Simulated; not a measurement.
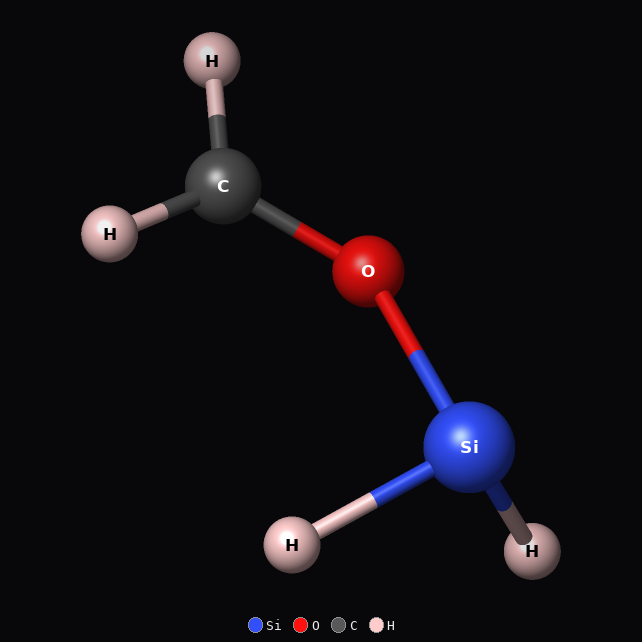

The picture shows a molecular structure as a ball-and-stick model.

The computed structure is the end point of a PBE0-D4/def2-TZVP optimisation.

What does the picture show?

Formula CH4OSi. The point group is C1. Coordination: 1 Si trigonal pyramidal; 1 O bent; 1 C trigonal planar.

The parts below concern this one geometry. Atoms keep their numbers from picture to picture.

**Shape**

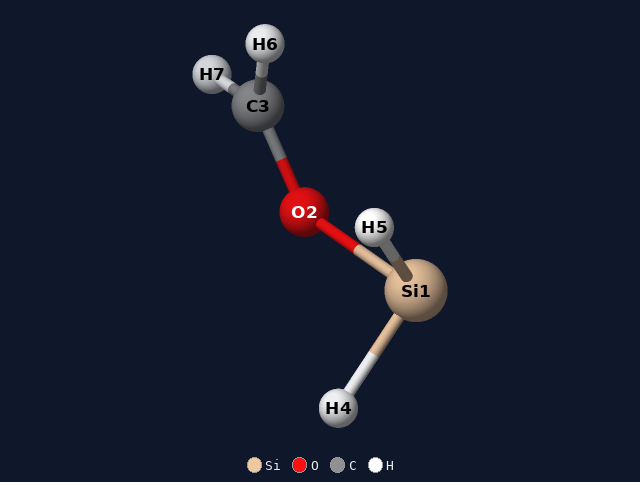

Atoms carry their numbers in the input.

Give these bond angles: O2–Si1–H4, O2–Si1–H5, H4–Si1–H5, Si1–O2–C3, O2–C3–H6, O2–C3–H7, H6–C3–H7.

```
    angle  degrees
O2–Si1–H4     92.3
O2–Si1–H5     95.7
H4–Si1–H5    100.7
Si1–O2–C3    134.6
 O2–C3–H6    120.7
 O2–C3–H7    118.6
 H6–C3–H7    120.7
```

**Vibrations**

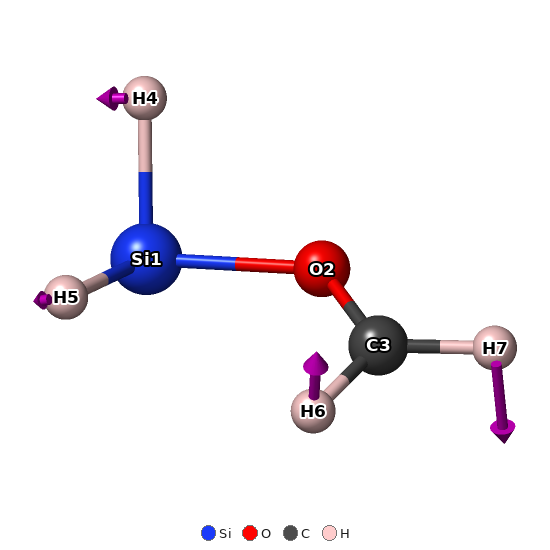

The arrows show one normal mode. Harmonic vibrations computed with RKS PBE0-D4/def2-TZVP at a stationary point of the same level.

Describe the motion.

Answer. A torsion or out-of-plane motion in which bond lengths and bond angles hardly change.

Estimate its harmonic wavenumber.

Answer. 467 cm⁻¹; it is mode 4 of 15 counted from the lowest.

**Dipole moment**

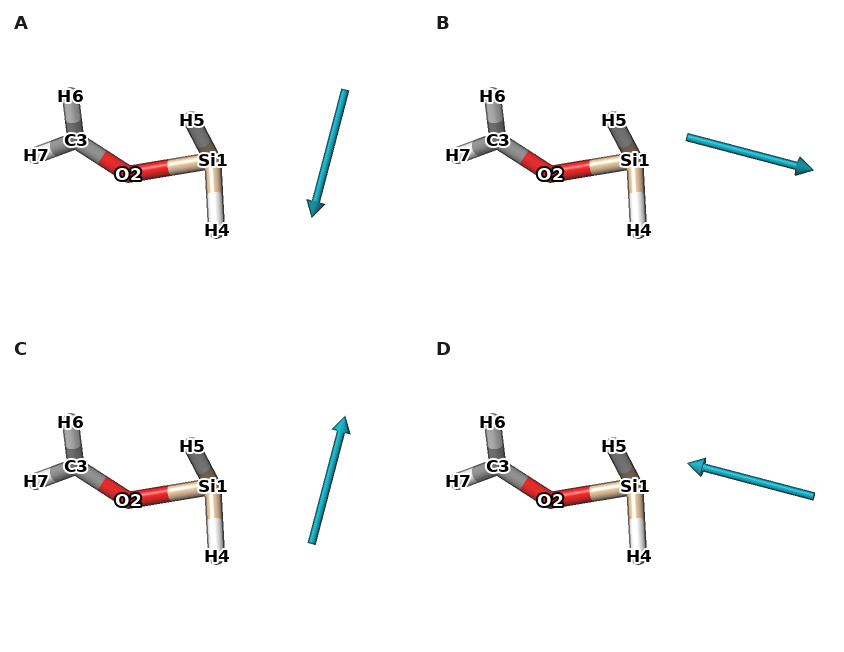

The same molecule four times, each with an arrow. Level of theory: RKS PBE0-D4/def2-TZVP.

Which arrow points along the dipole moment, from the negative to the positive end?

Answer. D. The dipole moment is 3.71 D; it points from the side of H4 to the side of H7 (the outermost atoms at the two ends).

**Thermal motion**

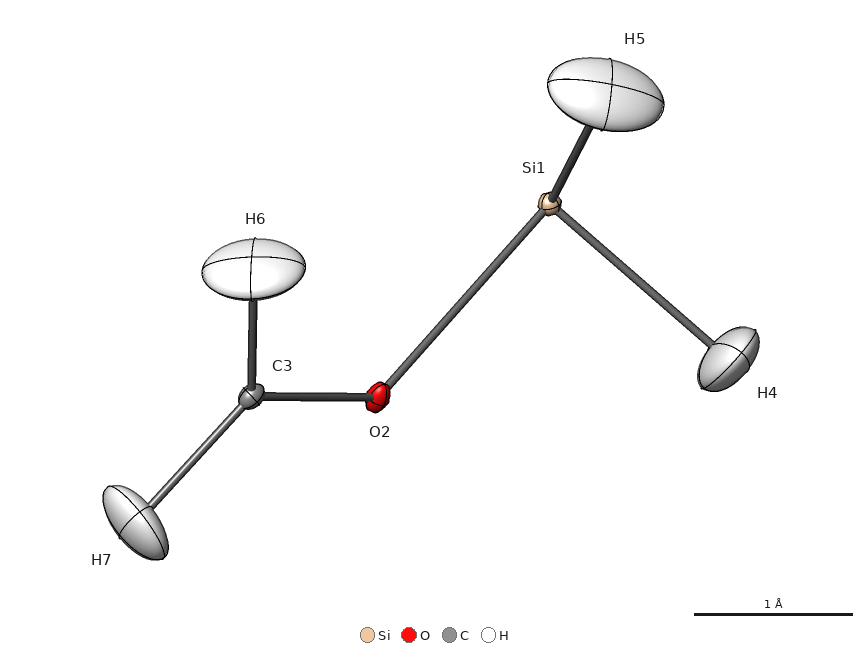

Displacement ellipsoids at the 50 % level, from the internal vibrations of the free molecule (harmonic, no overall translation or rotation; no half-axis is drawn under 0.075 Å). Vibrations computed with RKS PBE0-D4/def2-TZVP. Temperature: 298 K.

Which atom has the largest mean-square displacement?

Answer. H5, with U_eq = 0.0320 Å².

Does H4 move more along its bond or across it?

Answer. Across it: the root-mean-square amplitude is 0.089 Å along the bond and up to 0.250 Å across, since bending and torsion are softer than stretching.

List U_eq and the three principal root-mean-square amplitudes for each kind of atom.

| atom | U_eq (Å²) | rms amplitudes (Å) |
| --- | --- | --- |
| Si1 | 0.00050 | 0.011, 0.016, 0.033 |
| O2 | 0.0027 | 0.034, 0.042, 0.073 |
| C3 | 0.0019 | 0.025, 0.035, 0.062 |
| H4 | 0.0317 | 0.089, 0.158, 0.250 |
| H5 | 0.0320 | 0.090, 0.164, 0.247 |
| H6 | 0.0257 | 0.076, 0.163, 0.212 |
| H7 | 0.0218 | 0.085, 0.154, 0.186 |

Wall times with 7 atoms in the input: PBE0-D4/def2-TZVP relaxation, 18 s; PBE0-D4/def2-TZVP vibrational analysis, 84 s. They ran on 4 threads of Intel Xeon at 2.5 GHz. Launch command: `dft run in.yaml --threads 4 --pin off --events-out ev --progress --plain --max-ram 9574MiB`. The times give a sense of scale, and aren't a controlled comparison. The hosts were shared, so the times are rough. The program was a development build.
